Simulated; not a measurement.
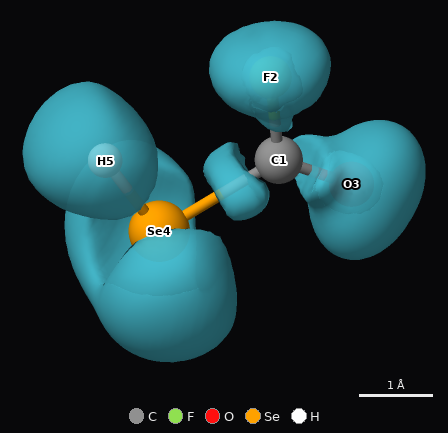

*CHFOSe. Isosurface of the ELF at 0.75 (cyan), seen at a tilt. Only the valence region is drawn (cores and ρ < 0.01 e/Å³ removed).*

Geometry: B3LYP/6-31G*.

These are results of an electronic-structure code, isolated molecule in a Gaussian basis; Kohn-Sham density functional theory, functional PBE0, not measurements.

```csv
atom,x (Å),y (Å),z (Å)
C,0.7496,1.8343,-0.2200
F,0.8112,1.4526,1.0719
O,0.1089,2.7618,-0.5906
Se,1.8162,0.6989,-1.3591
H,2.2856,-0.1734,-0.2597
```

Question: Identify the bonds, lone pairs and shells in this picture.

Answer: The surface consists of one region between bonded C–Se atoms (shared pairs), one region around a hydrogen nucleus, one region on F in which the atom's valence shell and bonds are merged, one region on O in which the atom's valence shell and bonds are merged and one region wrapped around Se (its valence shell). Along the contacts the grid gives the following. C–O (1.19 Å): the ELF peaks at about 0.85 between the atoms; a short, multiple covalent bond. C–F (1.35 Å): the ELF peaks at about 0.80 between the atoms, as expected for a polar covalent bond.

The run behind this (5 atoms in its input) needed 8.7 s of wall time on one thread of Arm Neoverse V1. Command: `dft run input.yaml --threads 1 --pin off --max-ram 2610MiB --events-out events.jsonl --progress --plain --runs-dir runs`. The host was shared, so the time is rough. The program was a development build.
